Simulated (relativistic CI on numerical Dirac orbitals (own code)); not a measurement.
# Cr³⁺: relativistic CI calculation

- system: Cr³⁺.
- method: Dirac-Coulomb-Breit CI, KLI orbitals optimised for each configuration, model QED (radiative potential, 1s self-energy scaled to tabulated hydrogen-like ionisation energies), valence Slater integrals scaled by 0.7, Kramers-Heisenberg scattering through one core-hole configuration in a parametric crystal field (relativistic CI on numerical Dirac orbitals, in-house)

The input:
```
atom Cr  Z=24  charge=3  electrons=21
nucleus A=52  rms_radius_fm=3.6452
hamiltonian dirac-coulomb  breit=on  qed=on  c_scale=1
orbitals kli  potential=per-configuration
slater_scale 0.7
correlation none
mixing on
configurations
  [Ar] 3d3
  [Ne] 3s2 3p5 3d4
end
rixs M2,3 T=300 core_hole_width=0.48
crystal_field D4h 10Dq=24450 Ds=1070 Dt=750
```

Launched within a batch (the task file carries these settings):
```bash
python <driver script> task.json out
```

The program writes its results to a structured record and prints no log; tables and figures of this report are taken from that record.

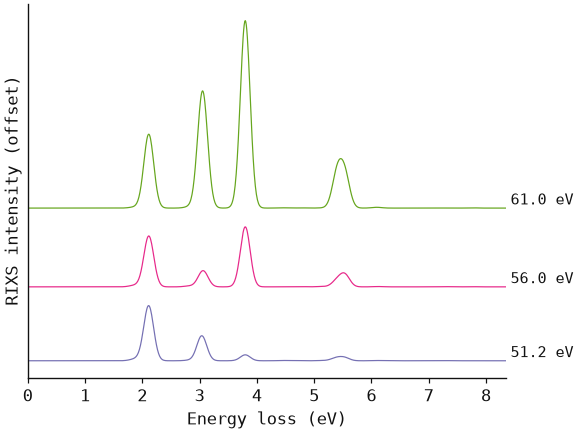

Resonant inelastic X-ray scattering at the M₂,₃ edge of Cr³⁺ (chromium, Z = 24), [Ar] 3d³, in a field of D4h symmetry with 10Dq = 24,450, Ds = 1,070, Dt = 750 cm⁻¹, for three incident energies; the elastic line is left out and the lowest final levels are broadened by a Gaussian of 0.2 eV. Computed by the Kramers–Heisenberg formula on Dirac–Coulomb–Breit multiplets, Slater integrals scaled by 0.7, 300 K, core-hole width 0.48 eV, all polarisations summed. At 51.2 eV the curve peaks at 2.1, 3.0, 3.8 and 5.5 eV; among the strongest single levels are 2.09 eV (Γ₇, S = 1.5, 31 %), 2.10 eV (Γ₇, S = 1.5, 29 %) and 2.12 eV (Γ₆, S = 1.5, 29 %). At 56.0 eV the curve peaks at 2.1, 3.1, 3.8 and 5.5 eV; among the strongest single levels are 3.80 eV (Γ₇, S = 1.5, 37 %), 3.80 eV (Γ₇, S = 1.5, 34 %) and 2.13 eV (Γ₆, S = 1.5, 30 %). At 61.0 eV the curve peaks at 2.1, 3.1, 3.8 and 5.5 eV; among the strongest single levels are 3.79 eV (Γ₆, S = 1.5, 100 %), 3.80 eV (Γ₆, S = 1.5, 100 %) and 3.80 eV (Γ₇, S = 1.5, 99 %). Percentages refer to the strongest inelastic level of all.

Key numbers:

- outcome: converged
- hardware: 1 CPU thread, shared host
- CPU time: 1.3 s

Notes:

To bear in mind: free-ion energies: absolute edge positions are off by a few eV from solids; atomic spin-orbit and Slater integrals without covalency.
